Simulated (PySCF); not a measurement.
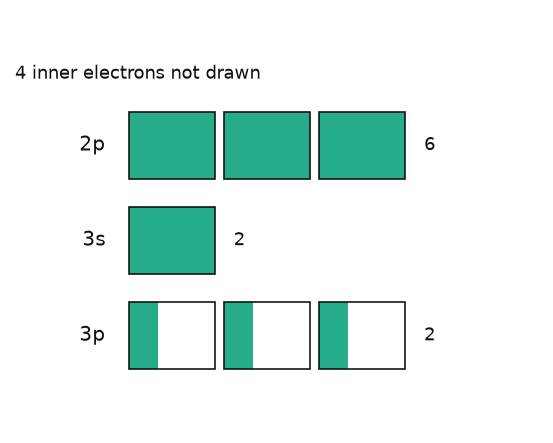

**Figure 1.** The outer shells of the nominal configuration: a box for each of the 2l + 1 orbitals, shaded by the share of the shell that is filled, with the electron count at the right.

Atomic calculation, with input and output: Am⁸¹⁺

- system: Am⁸¹⁺, configuration 1s2 2s2 2p6 3s2 3p2, multiplicity 3.
- method: unrestricted M06-2X, even-tempered 16s13p4d4f, spin-free X2C-1e, Gaussian nucleus (PySCF)

**Summary**

| quantity | value |
| --- | --- |
| outcome | converged |
| total energy | −21349.9558 hartree |
| ⟨S²⟩ | 2.000 |
| ⟨L²⟩ | 2.00 |
| SCF iterations | 4 |
| hardware | 1 CPU thread, shared host |
| CPU time | 1.2 s (integrals apart) |

**Remarks**

Radii and densities are those of the two-component orbitals, without the picture-change correction, so the innermost s shells come out slightly too small (about 1 % for 1s near Z = 40, more for heavier atoms).

**Input**
```python
from pyscf import gto, scf, dft, mp, cc
mol = gto.M(atom="Am 0 0 0", charge=81, spin=2, symmetry="D2h",
            basis=gto.etbs([(0, 16, 30, 2.5), (1, 13, 38, 2.5), (2, 4, 140, 2.7), (3, 4, 220, 2.7)]),
            nucmod="G")
mf = dft.UKS(mol, xc="M062X").sfx2c1e()
mf.irrep_nelec = {'Ag': (3, 3), 'B1u': (2, 1), 'B2u': (2, 1), 'B3u': (1, 1)}
mf.kernel()
```

The script is an equivalent of what the driver set up; the driver started from orbitals of its own, so the log can be shorter than this script's would be, and it computed the properties (radii, ⟨L²⟩, response) afterwards. It held the occupations shell by shell, which the script's counts by irreducible representation don't always enforce.

**Output (extracts)**
```
damping factor = 0
level_shift factor = 0
DIIS = <class 'pyscf.scf.diis.CDIIS'>
diis_start_cycle = 1
diis_space = 10
diis_damp = 0
SCF conv_tol = 1e-09
SCF conv_tol_grad = None
number electrons alpha = 8  beta = 6
XC functionals = M062X
    Y. Zhao and D. G. Truhlar.,  Theor. Chem. Acc. 120, 215 (2008)
    Y. Zhao and D. G. Truhlar.,  Theor. Chem. Acc. 120, 215 (2008)
cycle= 1 E= -21349.9557954163  delta_E= -0.0277  |g|= 0.186  |ddm|= 0.0179
cycle= 2 E= -21349.9558084003  delta_E= -1.3e-05  |g|= 0.00294  |ddm|= 0.000694
cycle= 3 E= -21349.9558084391  delta_E= -3.88e-08  |g|= 0.000131  |ddm|= 3.76e-05
cycle= 4 E= -21349.9558084392  delta_E= -1.31e-10  |g|= 5.53e-06  |ddm|= 2.12e-06
converged SCF energy = -21349.9558084392  <S^2> = 2.0000769  2S+1 = 3.0000513
```

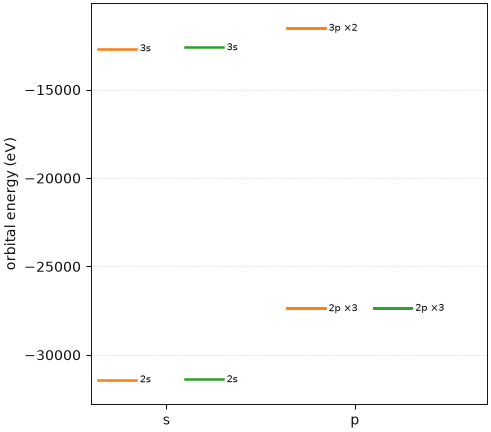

**Figure 2.** Orbital energies of the mean field, from the top down to −31.40 keV, by angular momentum, α spin at the left of each column and β at the right; ×n counts the orbitals under one label. The highest filled orbital is 3p α at −11.52 keV, the lowest empty one p α at −11.43 keV.

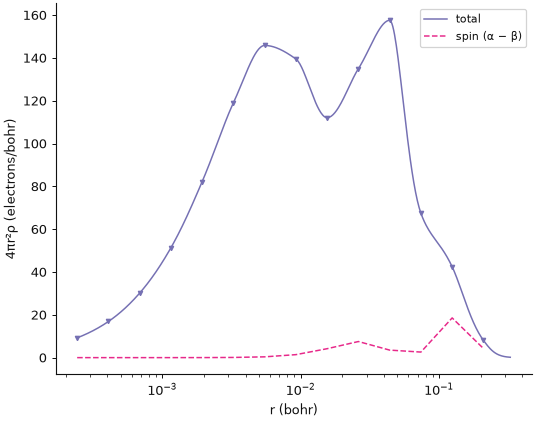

**Figure 3.** Spherically averaged radial density 4πr²ρ of the mean field and its spin part; markers are the stored points, which are sparse, and the line is a monotone interpolation between them. The largest stored value is 158 electrons/bohr at r = 0.044 bohr. Root-mean-square radii of the shells: 1s 0.0145, 2p 0.0551, 2s 0.0582, 3s 0.141, 3p 0.143 bohr.
